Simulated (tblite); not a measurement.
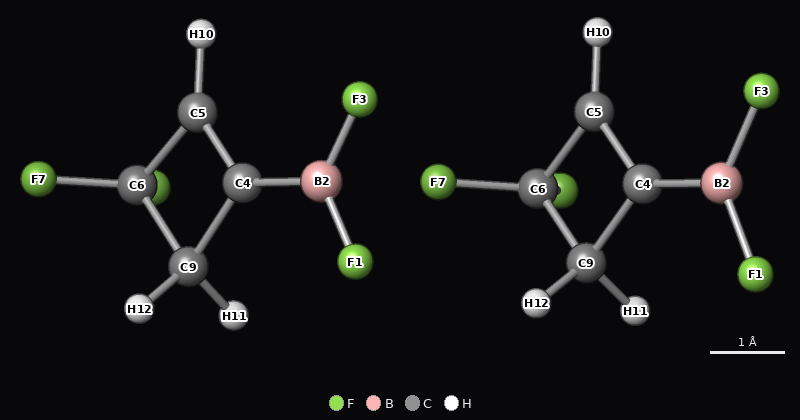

Two geometries of C4H3BF4, drawn at one scale. One is the start of a relaxation, the other its converged end. Style: ball-and-stick. Shown from a free direction.

The calculation used GFN2-xTB geometry optimisation, gas phase (tblite). 

Which geometry has the lower energy?

The left one is the relaxed one. The energy falls by 1.055 eV in 28 geometry steps. The atom that moves furthest after the best rigid fit is an F atom (0.17 Å). Largest moves by element: F 0.17 Å, H 0.09 Å, C 0.07 Å, B 0.03 Å. Among the contacts that change: B–F 1.452 → 1.314 Å, C–C 1.438 → 1.546 Å, C–C 1.395 → 1.346 Å, C–C 1.495 → 1.521 Å. Among the angles between lasting bonds that change: F–C–F 113.5° → 105.7°, C–C–F 111.9° → 116.3°, F–B–F 119.0° → 114.9°.

Cost: the GFN2-xTB geometry optimisation behind this (12 atoms in its input) needed 0.15 s on one thread of Arm Neoverse V1, with a peak memory of 0.18 GiB. The host was shared with other jobs.
